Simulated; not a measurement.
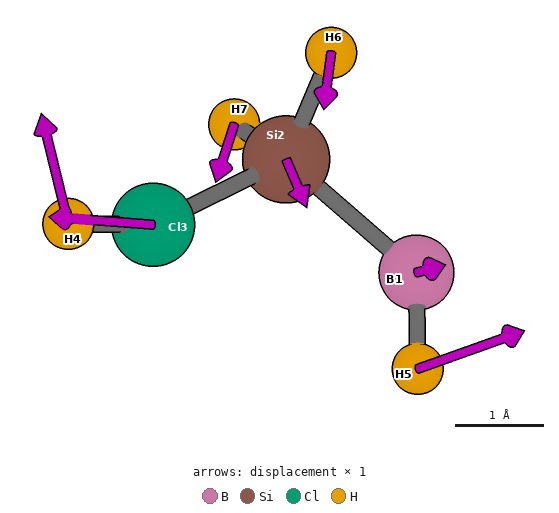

A relaxation of BSiH4Cl. The starting structure is drawn; purple arrows show the displacements, at their true length. The two geometries are superimposed by the best rigid fit.

A ball-and-stick model, seen at a tilt.

The calculation used RKS PBE-D4/def2-SVP. Settings: force threshold 0.03 eV/Å; at most 250 steps.

What did the optimiser do to the structure, and how much energy did it gain?

Answer. The energy falls by 1.771 eV in 32 accepted moves (40 points after the start). Largest force component: 3.7 eV/Å at the start, 0.0098 eV/Å at the end. The line search rejected the trial steps at points 14, 15, 18, 19, 22, 23, 31, 34 of the run, counted from 0. The forces were under the threshold at step 16 (counted from 0), but the run went on from there. The largest move after the best rigid fit is that of H5, 1.64 Å. By element the largest moves are H 1.64 Å, Cl 1.47 Å, Si 0.63 Å, B 0.45 Å. Near-neighbour distances that change, for instance: Si2–Cl3 2.064 → 3.511 Å, B1–Si2 2.003 → 1.866 Å, Cl3–H4 1.330 → 1.297 Å, Si2–H6 1.488 → 1.505 Å. Bonds break, among them: Si2–Cl3 (2.06 → 3.51 Å). Among the angles between lasting bonds that change: Si2–B1–H5 123.5° → 159.7°, H6–Si2–H7 108.2° → 112.9°, B1–Si2–H6 110.0° → 113.7°. Cost: 27 s on 2 threads of Intel Xeon 6975P-C, with other jobs on the host.
